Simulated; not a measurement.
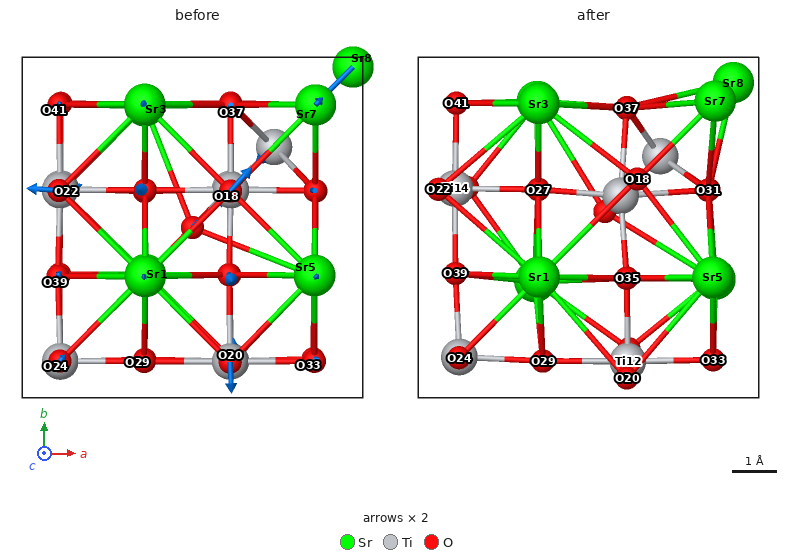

The structure of a defect cell of composition Sr8Ti9O24 before (left) and after (right) a relaxation, at one scale. The blue arrows give the displacements, magnified 2 times.

The picture is a ball-and-stick view of the cell of the calculation (origin shifted), seen along the c axis.

The atoms of the start lie slightly off their symmetric places, so part of the fall in energy undoes that.

Computed with DFT, PBEsol, PAW, plane waves.

Input file:
```yaml
crystal:
  lattice:
    - [7.782821, 0.000000, 0.000000]
    - [0.000000, 7.782821, 0.000000]
    - [0.000000, 0.000000, 7.782821]
  atoms:
    - { symbol: Sr, position: [0.000762, 0.996306, 0.001918] }
    - { symbol: Sr, position: [0.001490, 0.002058, 0.496408] }
    - { symbol: Sr, position: [0.999322, 0.502482, 0.006023] }
    - { symbol: Sr, position: [0.999690, 0.497598, 0.491993] }
    - { symbol: Sr, position: [0.499042, 0.999882, 0.000295] }
    - { symbol: Sr, position: [0.497514, 0.998735, 0.500211] }
    - { symbol: Sr, position: [0.501145, 0.500532, 0.001854] }
    - { symbol: Sr, position: [0.611324, 0.611847, 0.495626] }
    - { symbol: Ti, position: [0.249618, 0.253719, 0.251346] }
    - { symbol: Ti, position: [0.252763, 0.249901, 0.754619] }
    - { symbol: Ti, position: [0.252899, 0.747715, 0.252557] }
    - { symbol: Ti, position: [0.249857, 0.746650, 0.749649] }
    - { symbol: Ti, position: [0.752301, 0.254988, 0.246326] }
    - { symbol: Ti, position: [0.750179, 0.249949, 0.752197] }
    - { symbol: Ti, position: [0.751018, 0.746416, 0.247746] }
    - { symbol: Ti, position: [0.751151, 0.747756, 0.747089] }
    - { symbol: Ti, position: [0.379236, 0.376852, 0.502951], spin: 2 }
    - { symbol: O, position: [0.251512, 0.247511, 0.996618] }
    - { symbol: O, position: [0.139550, 0.140286, 0.502941] }
    - { symbol: O, position: [0.250225, 0.745179, 0.001054] }
    - { symbol: O, position: [0.258087, 0.748933, 0.502666] }
    - { symbol: O, position: [0.747406, 0.249088, 0.998321] }
    - { symbol: O, position: [0.751790, 0.247983, 0.499057] }
    - { symbol: O, position: [0.750166, 0.747996, 0.000157] }
    - { symbol: O, position: [0.754472, 0.750880, 0.499151] }
    - { symbol: O, position: [0.998611, 0.246235, 0.246024] }
    - { symbol: O, position: [0.000887, 0.250493, 0.753018] }
    - { symbol: O, position: [0.999257, 0.752532, 0.248609] }
    - { symbol: O, position: [0.997725, 0.746900, 0.751821] }
    - { symbol: O, position: [0.502068, 0.247728, 0.251146] }
    - { symbol: O, position: [0.499498, 0.248742, 0.753793] }
    - { symbol: O, position: [0.493883, 0.754481, 0.249945] }
    - { symbol: O, position: [0.497804, 0.747128, 0.746003] }
    - { symbol: O, position: [0.248877, 0.001085, 0.249472] }
    - { symbol: O, position: [0.246741, 0.001831, 0.748495] }
    - { symbol: O, position: [0.251574, 0.506000, 0.249037] }
    - { symbol: O, position: [0.252159, 0.500487, 0.750369] }
    - { symbol: O, position: [0.749120, 0.002951, 0.247241] }
    - { symbol: O, position: [0.744168, 0.997154, 0.752785] }
    - { symbol: O, position: [0.752681, 0.505164, 0.245612] }
    - { symbol: O, position: [0.747381, 0.501096, 0.754126] }
  symmetry: { detect: false }
kpoints:
  mp_grid: { grid: [1, 1, 1], shift: [0.25, 0.25, 0.25] }
hamiltonian:
  xc: pbesol
magnetization:
  spin_polarized: true
scf:
  occupations: { method: fermi_dirac, width: 0.01 }
relax:
  f_tol: 0.03
  max_steps: 80
  escape_saddle: false
  adjacent_minimum: "off"
output:
  forces: true
  eigenvalues: true
  populations: true
```

Launched with:
```bash
dft run in.yaml --threads 7 --pin off --max-ram 13300MiB --runs-dir r --events-out ev --progress --plain
```

Describe what moved and what it gained.

Over 9 geometry steps the energy falls by 19.824 eV per cell of the calculation. The largest force component goes from 22 to 0.021 eV/Å. The atom that moves furthest is O19 (0.52 Å along [1 1 0]). Largest moves by element: O 0.52 Å, Sr 0.51 Å, Ti 0.31 Å. The lattice vectors keep their values. Near-neighbour distances that change, for instance: Ti17–O19 2.621 → 1.792 Å, Sr2–O19 1.521 → 2.266 Å, Sr8–O31 3.575 → 2.937 Å, Sr8–O25 1.553 → 2.186 Å. New bonds form, among them: Sr8–O30 (3.52 → 2.91 Å), Sr8–O31 (3.58 → 2.94 Å), Sr8–O36 (3.49 → 2.90 Å), Sr8–O37 (3.53 → 2.93 Å). Among the angles between lasting bonds that change: Ti9–O19–Ti10 115.8° → 152.5°, Ti9–O18–Ti10 178.0° → 146.7°, Ti9–O36–Ti11 178.6° → 149.0°. The program noted that the starting moments weren't kept. The run took 120 s on 7 threads of Arm Neoverse-V2, peak memory 1.5 GiB.

Limits of the set-up: the periodic images lie only 7.8 Å apart, so the values are limited by the cell's size.
